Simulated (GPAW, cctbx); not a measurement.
# TiS₂: does the functional change the density? PBE, LDA, RPBE and r²SCAN

TiS₂ in the trigonal space group P3̄m1, with a = 3.414 Å and c = 6.196 Å. The same cell was run with PBE, LDA, RPBE and r²SCAN in GPAW, and the bars show how far three structure factors of the conventional cell lie from those by PBE. The geometry is the one relaxed with PBE. Core electrons are frozen as in free atoms, for r²SCAN as in those by PBE.

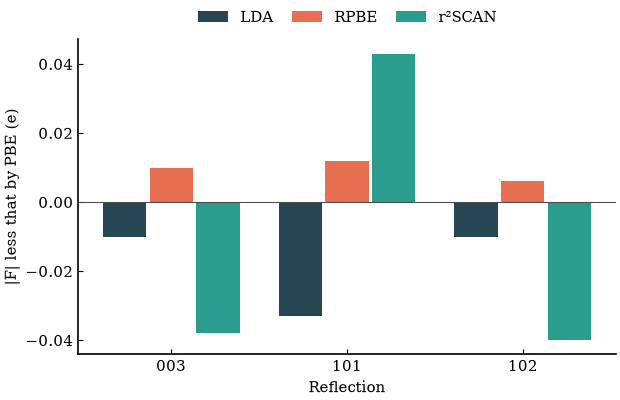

| functional | F(003) (e) | F(101) (e) | F(102) (e) |
| --- | --- | --- | --- |
| PBE | 6.856 | 5.112 | 20.219 |
| LDA | 6.846 | 5.079 | 20.209 |
| RPBE | 6.866 | 5.124 | 20.225 |
| r²SCAN | 6.818 | 5.155 | 20.179 |

The largest difference is 0.043 e, by r²SCAN on 101. For comparison, bonding itself changes |F| of 101 by 0.325 e with PBE, so the choice of functional is a small correction to it.

Values given without a source come from calculations.

Run times and hardware (TiS2), on shared hosts:

| program | run | level | atoms | k-mesh | cutoff | hardware | runs | wall time |
| --- | --- | --- | --- | --- | --- | --- | --- | --- |
| GPAW | SCF and density | PBE | 3 | 6×6×3 | 450 eV | 4 MPI ranks of Arm Neoverse V2 | 1 | 5.1 s |
| cctbx | structure factors | – | – | – | – | 1 thread of Arm Neoverse V2 | 3 | 0.2 to 0.24 s each |
| GPAW | SCF and density | LDA | 3 | 6×6×3 | 450 eV | 4 MPI ranks of Arm Neoverse V2 | 1 | 4.8 s |
| GPAW | SCF and density | RPBE | 3 | 6×6×3 | 450 eV | 4 MPI ranks of Arm Neoverse V2 | 1 | 5 s |
| GPAW | SCF and density | r2SCAN | 3 | 6×6×3 | 450 eV | 4 MPI ranks of Arm Neoverse V2 | 1 | 11 s |

Each time is that of one step. Some steps read the files of earlier runs, which need not all be listed here.
